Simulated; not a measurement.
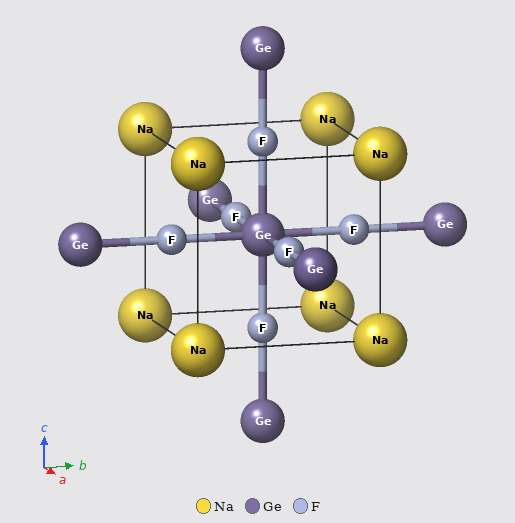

Structure drawing (ball-and-stick), viewed slightly off an axis. The parallelepiped is the conventional unit cell. Atoms just outside the outline that bond to atoms inside are added.

NaGeF3, cubic perovskite, space group Pm-3m (No. 221), a = 4.565 Å, b = 4.565 Å, c = 4.565 Å, α = 90.00°, β = 90.00°, γ = 90.00°. The model was built from a structure type filled with these elements by a generator (whether the compound takes this form wasn't checked). The cell was then strained or its atoms displaced on purpose. It was run through an electronic-structure code as a DFT input.

This one geometry was computed with an electronic-structure code (DFT, plane waves, PAW) at three levels of theory: HSE06, PBE and r2SCAN. It was relaxed with r2SCAN and then strained.

**Which level gives the highest pressure at this volume, and what does that say about its equilibrium volume?**

Highest: PBE (-4.4 GPa), which points to the largest equilibrium volume. Lowest, with the smallest volume: r2SCAN (-6.0 GPa). Levels within 0.5 GPa of each other can't be told apart.

**How does the band gap change with the level of theory?**

PBE: a gap of 2.28 eV, indirect; r2SCAN: a gap of 2.67 eV, indirect; HSE06: a gap of 3.26 eV, indirect.

**Collect the results in a table.**

| level | cutoff (eV) | k-mesh of the run's cell | gap (eV) | pressure (GPa) |
| --- | --- | --- | --- | --- |
| HSE06 | 420 | 4×4×4 | 3.26 | -5.3 |
| PBE | 420 | 6×6×6 | 2.28 | -4.4 |
| r2SCAN | 500 | 6×6×6 | 2.67 | -6.0 |

Gaps are taken on the k-mesh, the band path or extra points of each run.

Wall-clock times with 5 atoms in the input: PBE single point, 3.5 s; r2SCAN single point, 9.5 s; HSE06 single point, 82 s. They ran on 2 threads (processor not recorded). The times give a sense of scale, and aren't a controlled comparison. The program was a development build.
